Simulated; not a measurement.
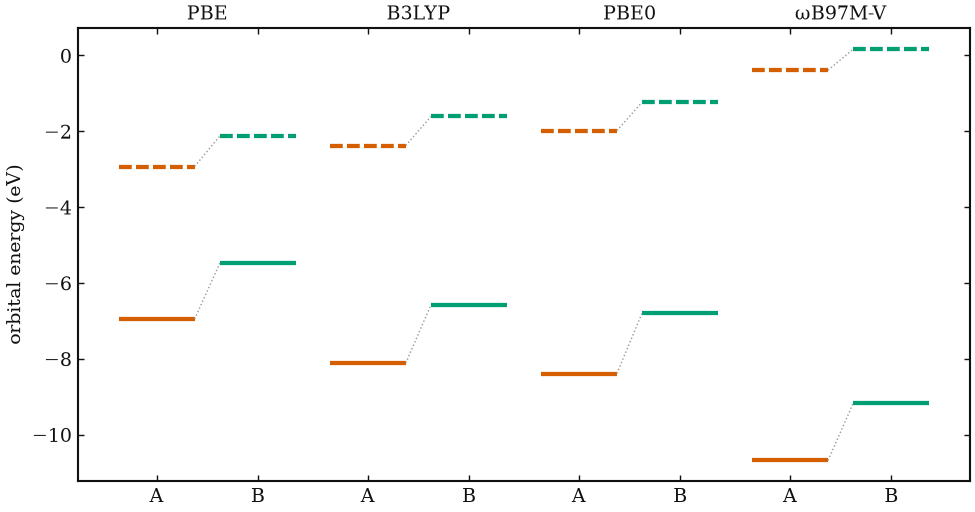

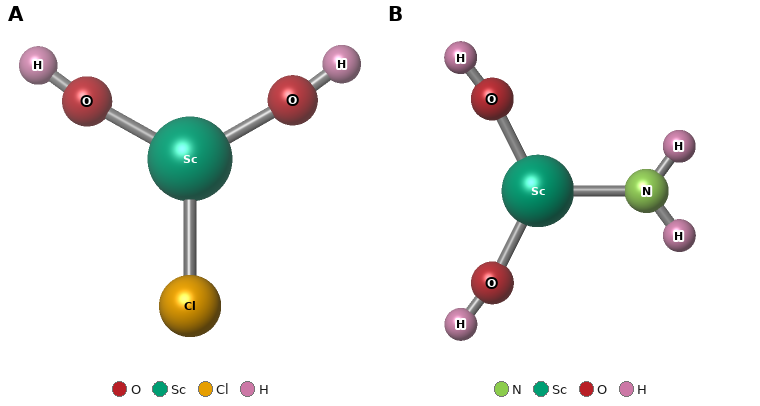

One change: A, ScH₂O₂Cl (SMILES [OH][Sc]([OH])[Cl]), becomes B, ScNH₄O₂ (SMILES [NH2][Sc]([OH])[OH]). Cl on Sc is replaced by NH₂. HOMO (solid) and LUMO (dashed) computed in def2-TZVPP at PBE0-D4/def2-TZVP geometries, both minima by their frequencies, gas phase. Empty levels above zero depend strongly on the basis.

**What does the change do to HOMO and LUMO?**

PBE: the HOMO rises by 1.48 eV, the LUMO rises by 0.81 eV, and the separation goes from 4.02 to 3.35 eV. B3LYP: the HOMO rises by 1.54 eV, the LUMO rises by 0.77 eV, and the separation goes from 5.74 to 4.97 eV. PBE0: the HOMO rises by 1.61 eV, the LUMO rises by 0.75 eV, and the separation goes from 6.41 to 5.56 eV. ωB97M-V: the HOMO rises by 1.52 eV, the LUMO rises by 0.56 eV, and the separation goes from 10.29 to 9.33 eV.

**Do the functionals agree on the effect?**

They agree on the direction for both levels; the HOMO shift lies between 1.48 and 1.61 eV and the LUMO shift between 0.56 and 0.81 eV, while the separations themselves differ by up to 6.3 eV between functionals.
